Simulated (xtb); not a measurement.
# SiH2F2 (SMILES F[SiH2]F): GFN2-xTB

Aim: the electronic atomisation energy of SiH2F2 at GFN2-xTB, from 4 runs. 

The calculation is run with xtb 6.7.1 later snapshot.

5 further runs of the same task are left out: 5 set aside as unsound or not needed.

**1. Starting point**

SiH2F2: 5 atoms, total charge 0, spin state singlet. SMILES: `F[SiH2]F`. Geometry: relaxed at GFN2-xTB.

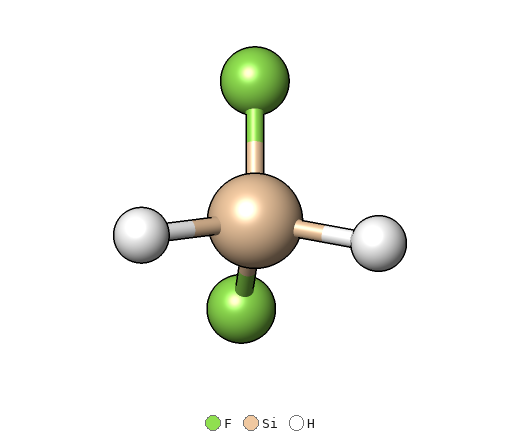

The structure, seen from a chosen angle (fluorine green, silicon light orange, hydrogen white).

**2. Energy and gradient at GFN2-xTB**

The input, struc.tmol:

```
$coord
     -1.977711772988      0.988799194710      1.854237068005  f
     -0.020220069533     -0.002210979566     -0.209872983401  si
      2.297396741491     -0.955086480647      1.461003958732  f
     -1.121873708407     -2.173449604977     -1.437268998607  h
      0.822408809437      2.141947870480     -1.668099044730  h
$end
```

The run is started by

```bash
$ xtb struc.tmol --grad > out.txt
```

The program printed:

```text
* xtb version 6.7.1
[...]
          :  # basis functions                  20          :
[...]
          :  # electrons                        20          :
[...]
          :  Hamiltonian                  GFN2-xTB          :
[...]
          :  net charge                          0          :
          :  unpaired electrons                  0          :
[...]
   *** convergence criteria satisfied after 10 iterations ***
[...]
         ::                     SUMMARY                     ::
         :::::::::::::::::::::::::::::::::::::::::::::::::::::
         :: total energy             -12.348205048609 Eh    ::
         :: gradient norm              0.000185293922 Eh/a0 ::
         :: HOMO-LUMO gap              6.755332244884 eV    ::
         ::.................................................::
         :: SCC energy               -12.396514318845 Eh    ::
         :: -> isotropic ES            0.037524245054 Eh    ::
         :: -> anisotropic ES         -0.000360273114 Eh    ::
         :: -> anisotropic XC         -0.001123013537 Eh    ::
         :: -> dispersion             -0.001635267421 Eh    ::
         :: repulsion energy           0.048309270236 Eh    ::
         :: add. restraining           0.000000000000 Eh    ::
         :: total charge              -0.000000000000 e     ::
         :::::::::::::::::::::::::::::::::::::::::::::::::::::
[...]
        10        2.0000           -0.4528468             -12.3226 (HOMO)
        11                         -0.2045929              -5.5673 (LUMO)
[...]
          | TOTAL ENERGY              -12.348205048609 Eh   |
          | GRADIENT NORM               0.000185293922 Eh/α |
          | HOMO-LUMO GAP               6.755332244884 eV   |
           -------------------------------------------------
[...]
```

Standard error:

```text
normal termination of xtb
```

Wall time 0.018 s (1 thread of Arm Neoverse V2, shared host).

**3. The F atom: a single-point energy at GFN2-xTB**

The input, input.inp:

```
$chrg 0
$spin 1
$end
```

The input, input.xyz:

```xyz
1
F
F      0.00000     0.00000     0.00000
```

The run is started by

```bash
$ xtb input.xyz -I input.inp --scc --gfn2 > xtb.out 2> xtb.err
```

The program printed:

```text
* xtb version 6.7.1
[...]
          :  # basis functions                   4          :
[...]
          :  # electrons                         7          :
[...]
          :  Hamiltonian                  GFN2-xTB          :
[...]
          :  net charge                          0          :
          :  unpaired electrons                  1          :
[...]
   *** convergence criteria satisfied after 3 iterations ***
[...]
         ::                     SUMMARY                     ::
         :::::::::::::::::::::::::::::::::::::::::::::::::::::
         :: total energy              -4.619339964238 Eh    ::
         :: gradient norm              0.000000000000 Eh/a0 ::
         :: HOMO-LUMO gap              0.000000000000 eV    ::
         ::.................................................::
         :: SCC energy                -4.619339964238 Eh    ::
         :: -> isotropic ES            0.000000000000 Eh    ::
         :: -> anisotropic ES          0.000000000000 Eh    ::
         :: -> anisotropic XC          0.000000000000 Eh    ::
         :: -> dispersion              0.000000000000 Eh    ::
         :: repulsion energy           0.000000000000 Eh    ::
         :: add. restraining           0.000000000000 Eh    ::
         :: total charge               0.000000000000 e     ::
         :::::::::::::::::::::::::::::::::::::::::::::::::::::
[...]
         4        1.6667           -0.5786763             -15.7466 (HOMO)
      -------------------------------------------------------------
[...]
          | TOTAL ENERGY               -4.619339964238 Eh   |
          | GRADIENT NORM               0.000000000000 Eh/α |
          | HOMO-LUMO GAP              15.746583000000 eV   |
           -------------------------------------------------
[...]
```

Standard error:

```text
normal termination of xtb
```

Run time: 0.014 s. Hardware: 1 thread of Arm Neoverse V2, shared host.

**4. The H atom: a single-point energy at GFN2-xTB**

The input, detailed.inp:

```
$chrg 0
$spin 1
$end
```

The input, start.xyz:

```xyz
1

H      0.00000000     0.00000000     0.00000000
```

Run the same way, it converges to -0.39348 Eh (log not shown).

**5. The Si atom: the energy at GFN2-xTB**

The input, mol.xyz:

```xyz
1

Si     0.000000     0.000000     0.000000
```

The run is started by

```bash
$ xtb -u 2 --scc --json -P 1 -- mol.xyz | tee xtb.out
```

The program printed:

```text
* xtb version 6.7.1
[...]
          :  # basis functions                  10          :
[...]
          :  # electrons                         4          :
[...]
          :  Hamiltonian                  GFN2-xTB          :
[...]
          :  net charge                          0          :
          :  unpaired electrons                  2          :
[...]
   *** convergence criteria satisfied after 38 iterations ***
[...]
         ::                     SUMMARY                     ::
         :::::::::::::::::::::::::::::::::::::::::::::::::::::
         :: total energy              -1.569609938455 Eh    ::
         :: gradient norm              0.000000000000 Eh/a0 ::
         :: HOMO-LUMO gap              0.000000001325 eV    ::
         ::.................................................::
         :: SCC energy                -1.569609938455 Eh    ::
         :: -> isotropic ES           -0.004033935417 Eh    ::
         :: -> anisotropic ES          0.000000000000 Eh    ::
         :: -> anisotropic XC         -0.000000000000 Eh    ::
         :: -> dispersion              0.000000000000 Eh    ::
         :: repulsion energy           0.000000000000 Eh    ::
         :: add. restraining           0.000000000000 Eh    ::
         :: total charge              -0.000000000000 e     ::
         :::::::::::::::::::::::::::::::::::::::::::::::::::::
[...]
         3        0.6667           -0.1778943              -4.8408 (HOMO)
         4        0.6667           -0.1778943              -4.8408 (LUMO)
[...]
          | TOTAL ENERGY               -1.569609938455 Eh   |
          | GRADIENT NORM               0.000000000000 Eh/α |
          | HOMO-LUMO GAP               0.000000001325 eV   |
           -------------------------------------------------
[...]
```

Standard error:

```text
normal termination of xtb
```

Wall time 0.017 s (1 thread of Arm Neoverse V2, shared host).

**6. What came out**

At GFN2-xTB:

| quantity | value |
| --- | --- |
| molecule: total energy | -12.34821 Eh |
| molecule: dipole moment | 2.29 D |
| molecule: HOMO energy | -12.32 eV |
| molecule: LUMO energy | -5.57 eV |
| molecule: HOMO–LUMO gap | 6.76 eV |
| molecule: dispersion energy | -4.29 kJ/mol |
| molecule: largest force on an atom | 0.007 eV/Å |
| molecule: mean polarisability (D4 model) | 37.4 bohr³ |
| F atom: total energy | -4.61934 Eh |
| F atom: dipole moment | 0.00 D |
| F atom: HOMO energy (partly filled) | -15.75 eV |
| F atom: mean polarisability (D4 model) | 3.6 bohr³ |
| H atom: total energy | -0.39348 Eh |
| H atom: dipole moment | 0.00 D |
| H atom: HOMO energy (partly filled) | -10.71 eV |
| H atom: mean polarisability (D4 model) | 5.0 bohr³ |
| Si atom: total energy | -1.56961 Eh |
| Si atom: dipole moment | 0.00 D |
| Si atom: HOMO energy (partly filled) | -4.84 eV |
| Si atom: LUMO energy | -4.84 eV |
| Si atom: mean polarisability (D4 model) | 38.9 bohr³ |
| electronic atomisation energy | 20.489 eV |

What this shows: The method runs without spin polarisation, so open shells lack the exchange term that lowers high spin: such energies come out too high. Taking the molecule apart into free atoms costs 20.49 eV (1977 kJ/mol), before zero-point energy and without spin-orbit coupling. Tight-binding and semi-empirical models aren't fitted to free atoms, so this value can be far from the true one.
